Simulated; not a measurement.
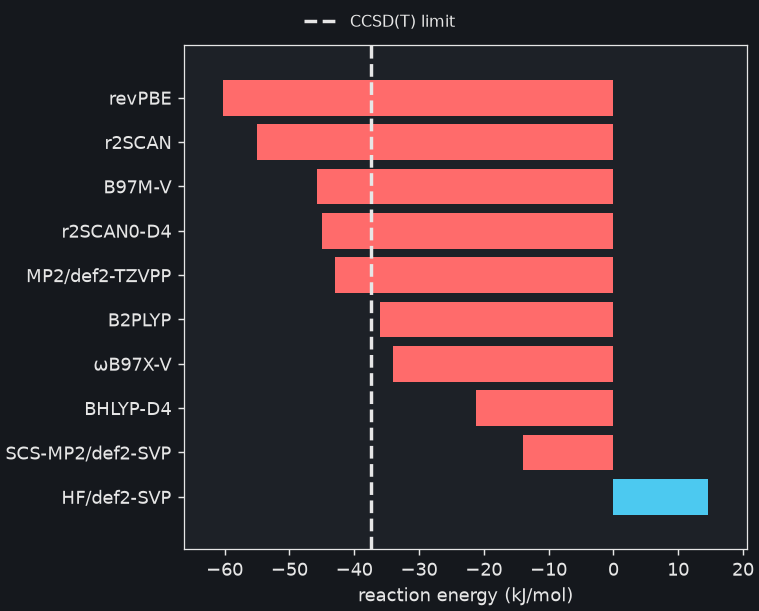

Electronic reaction energy of C₂H₈OSi (CC[SiH2]O) + Cl ([Cl]) [doublet] → C₂H₇OSi (CC[SiH]O) [doublet] + HCl (Cl) (SMILES in brackets) at several levels (functionals in def2-TZVPP unless a basis is named), isolated molecules at PBE0-D4 triple-zeta geometries, minima by their frequencies, no zero-point or thermal terms. The line is frozen-core CCSD(T) at the basis limit (MP2 extrapolated from triple and quadruple zeta, plus CCSD(T) less MP2 in a smaller set). B2PLYP holds a correlation term that converges slowly with the basis, so part of the distance to the limit is basis error. No dispersion term is added to revPBE, r2SCAN and B2PLYP. The distance of MP2/def2-TZVPP, SCS-MP2/def2-SVP and HF/def2-SVP to the limit includes basis error. The limit lies 6.3 kJ/mol from CCSD(T)/def2-TZVPP, so the line itself is uncertain by a part of that.

**What range do the values span, the line included?**

From −60.3 kJ/mol (revPBE) to 14.7 kJ/mol (HF/def2-SVP).

**Give the values.**

```
           level  kJ/mol  less CCSD(T) limit
          revPBE   −60.3               −22.8
          r2SCAN   −55.0               −17.5
          B97M-V   −45.8                −8.3
      r2SCAN0-D4   −45.0                −7.6
  MP2/def2-TZVPP   −43.0                −5.5
          B2PLYP   −36.1                 1.4
         ωB97X-V   −34.0                 3.5
        BHLYP-D4   −21.2                16.3
SCS-MP2/def2-SVP   −14.0                23.4
     HF/def2-SVP    14.7                52.1
   CCSD(T) limit   −37.5                 0.0
```

Known limits of this run: one conformer of each flexible molecule.
